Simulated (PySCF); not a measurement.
**LaH4O2: a changed input and its effect**

System: LaH4O2, charge +3.
Method of the first run: RKS B3LYP, La def2-SVP with ECP46, O def2-SVP, H def2-SVP; non-relativistic Hamiltonian with a scalar-relativistic core potential; density fitting (PySCF 2.14.0).

Text and figures count atoms from 1; the logs count them from 0 in places.

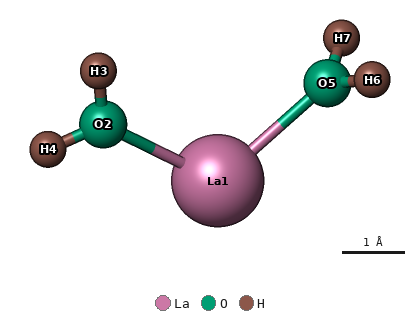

The input geometry (ball-and-stick view, seen at a tilt; atoms are numbered from 1 in the order of the input). Sticks mark near contacts.

### The input, the first run
```python
mol = gto.M(atom='''
La    -0.21135    -0.21135    -0.00522
O      0.76036     0.76001     1.94099
H      1.46032     1.45995     2.01199
H      0.55547     0.55495     2.89119
O      0.81367     0.81401    -1.90116
H      1.61532     0.51833    -2.40775
H      0.51790     1.61575    -2.40755''',
    basis={'La': 'def2-SVP', 'O': 'def2-SVP', 'H': 'def2-SVP'},
    ecp={'La': 'def2-SVP'},
    charge=3, spin=0)
mf = dft.RKS(mol, xc='B3LYP')
mf.grids.atom_grid = (50, 194)  # f atoms: at least (60, 302), unpruned
mf = mf.density_fit()  # La def2-universal-JKFIT, O def2-universal-JKFIT, H def2-universal-JKFIT
mf.conv_tol = 1e-08; mf.max_cycle = 55
mf.kernel(dm0)
```

The script is an equivalent of the set-up of the self-consistent field. The run itself was carried out by a driver, which started from the orbitals of the step before it where there was one and computed the further properties.

Command:
```bash
OMP_NUM_THREADS=2 python <driver script>
```

Hardware: 2 threads of Arm Neoverse V1, 24 GiB of memory available, shared host.

### Output (the first run)
```
init E= -173.874163317118
  HOMO = -1.47743972934969  LUMO = -0.714982748631471  gap/eV = 20.74751
cycle= 1 E= -181.01791732811  delta_E= -7.14  |g|= 3.35  |ddm|=  2.8
  HOMO = -0.669908325532175  LUMO = -0.663616137534809  gap/eV = 0.17122
cycle= 2 E= -168.254456557959  delta_E= 12.8  |g|= 5.73  |ddm|= 5.72
  HOMO = -1.06600340147486  LUMO = -0.626980602093052  gap/eV = 11.94642
cycle= 3 E= -182.933774184185  delta_E= -14.7  |g|= 0.879  |ddm|= 5.28
  HOMO = -0.945643352226074  LUMO = -0.704473235769909  gap/eV = 6.56257
cycle= 4 E= -183.17336359383  delta_E= -0.24  |g|= 0.265  |ddm|= 1.61
  HOMO = -0.921909518137245  LUMO = -0.678976803879475  gap/eV = 6.61054
cycle= 5 E= -183.185730268709  delta_E= -0.0124  |g|= 0.0988  |ddm|= 0.285
  HOMO = -0.924624024381156  LUMO = -0.674712669834229  gap/eV = 6.80043
cycle= 6 E= -183.187192280153  delta_E= -0.00146  |g|= 0.0539  |ddm|= 0.0956
  HOMO = -0.930940935743691  LUMO = -0.674281055195664  gap/eV = 6.98407
cycle= 7 E= -183.187725957101  delta_E= -0.000534  |g|= 0.00658  |ddm|= 0.0359
  HOMO = -0.931860028429837  LUMO = -0.674968727794293  gap/eV = 6.99037
cycle= 8 E= -183.187736815668  delta_E= -1.09e-05  |g|= 0.000712  |ddm|= 0.00739
  HOMO = -0.931874117374902  LUMO = -0.67494165720539  gap/eV = 6.99149
cycle= 9 E= -183.187736914348  delta_E= -9.87e-08  |g|= 0.00014  |ddm|= 0.00055
  HOMO = -0.931880755942935  LUMO = -0.674919964425521  gap/eV = 6.99226
cycle= 10 E= -183.187736918999  delta_E= -4.65e-09  |g|= 4.35e-05  |ddm|= 0.000151
  HOMO = -0.931892990570669  LUMO = -0.674915977729841  gap/eV = 6.99270
Extra cycle  E= -183.187736918368  delta_E= 6.31e-10  |g|= 7.35e-05  |ddm|= 8.06e-05
converged SCF energy = -183.187736918368
```

The input of the second run differs as follows (lines with − go, lines with + come):
```diff
-La    -0.21135    -0.21135    -0.00522
-O      0.76036     0.76001     1.94099
-H      1.46032     1.45995     2.01199
-H      0.55547     0.55495     2.89119
-O      0.81367     0.81401    -1.90116
-H      1.61532     0.51833    -2.40775
-H      0.51790     1.61575    -2.40755''',
+La     0.00000     0.00000     0.00000
+O      0.00000     0.00000     2.56000
+H      0.54450     0.54450     3.15000
+H     -0.54450    -0.54450     3.15000
+O      0.00000     0.00000    -2.56000
+H      0.54450    -0.54450    -3.15000
+H     -0.54450     0.54450    -3.15000''',
```

Predict how the results change.

With the same method and basis, the second run lies 9.4 kcal/mol higher. The HOMO goes from −25.36 to −24.42 eV. The LUMO goes from −18.37 to −18.90 eV. The SCF takes 11 iterations against 10.

### Output (the second run)
```
init E= -173.919397524354
  HOMO = -1.46116980528523  LUMO = -0.681495238317813  gap/eV = 21.21603
cycle= 1 E= -181.104444699174  delta_E= -7.19  |g|= 3.29  |ddm|= 2.77
cycle= 2 E= -167.756195912583  delta_E= 13.3  |g|= 5.45  |ddm|= 5.82
  HOMO = -1.03578152782034  LUMO = -0.608973319396313  gap/eV = 11.61404
cycle= 3 E= -182.894622694182  delta_E= -15.1  |g|= 0.979  |ddm|= 5.46
  HOMO = -0.92079890467323  LUMO = -0.706706315706643  gap/eV = 5.82576
cycle= 4 E= -183.152114357222  delta_E= -0.257  |g|= 0.321  |ddm|= 1.54
  HOMO = -0.872971726218839  LUMO = -0.696676079969465  gap/eV = 4.79725
cycle= 5 E= -183.165681248125  delta_E= -0.0136  |g|= 0.195  |ddm|= 0.313
  HOMO = -0.888669818701541  LUMO = -0.694725051413659  gap/eV = 5.27751
cycle= 6 E= -183.172342393098  delta_E= -0.00666  |g|= 0.0489  |ddm|= 0.153
  HOMO = -0.896873289557351  LUMO = -0.694850991166897  gap/eV = 5.49731
cycle= 7 E= -183.172792621902  delta_E= -0.00045  |g|= 0.00357  |ddm|= 0.032
  HOMO = -0.897289589269067  LUMO = -0.694677614892423  gap/eV = 5.51335
cycle= 8 E= -183.172795072591  delta_E= -2.45e-06  |g|= 0.000886  |ddm|= 0.00244
  HOMO = -0.897363283281809  LUMO = -0.694562667533899  gap/eV = 5.51849
cycle= 9 E= -183.172795239842  delta_E= -1.67e-07  |g|= 0.000262  |ddm|= 0.00077
  HOMO = -0.897397524409462  LUMO = -0.694540467673096  gap/eV = 5.52002
cycle= 10 E= -183.172795254511  delta_E= -1.47e-08  |g|= 5.63e-05  |ddm|= 0.000213
  HOMO = -0.897405431682833  LUMO = -0.694538878806809  gap/eV = 5.52028
cycle= 11 E= -183.172795255161  delta_E= -6.5e-10  |g|= 1.45e-06  |ddm|= 4.08e-05
  HOMO = -0.897405695205859  LUMO = -0.694538822814862  gap/eV = 5.52029
Extra cycle  E= -183.172795255161  delta_E= 3.41e-13  |g|= 1.78e-06  |ddm|= 2.52e-06
converged SCF energy = -183.172795255161
```

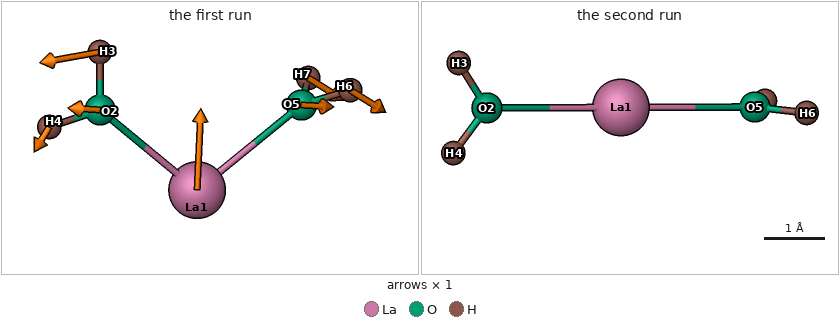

The two input geometries at one scale (ball-and-stick view, seen at a tilt). The orange arrows on the first give the shifts of the atoms after the best rigid fit, at true length. La1 moves most after the best rigid fit: 1.41 Å. Largest moves by element: La 1.41 Å, H 1.17 Å, O 0.64 Å. Among the contacts that change: La1–O2 2.382 → 2.560 Å, La1–O5 2.387 → 2.560 Å, O2–H3 0.992 → 0.970 Å.

### The two runs side by side

| quantity | the first run | the second run |
| --- | --- | --- |
| outcome | converged | converged |
| total energy (hartree) | −183.187737 | −183.172795 |
| HOMO (eV) | −25.36 | −24.42 |
| LUMO (eV) | −18.37 | −18.90 |
| SCF iterations | 10 | 11 |
| basis functions | 80 | 80 |
| wall time (shared host) | 1 s | 2.3 s |
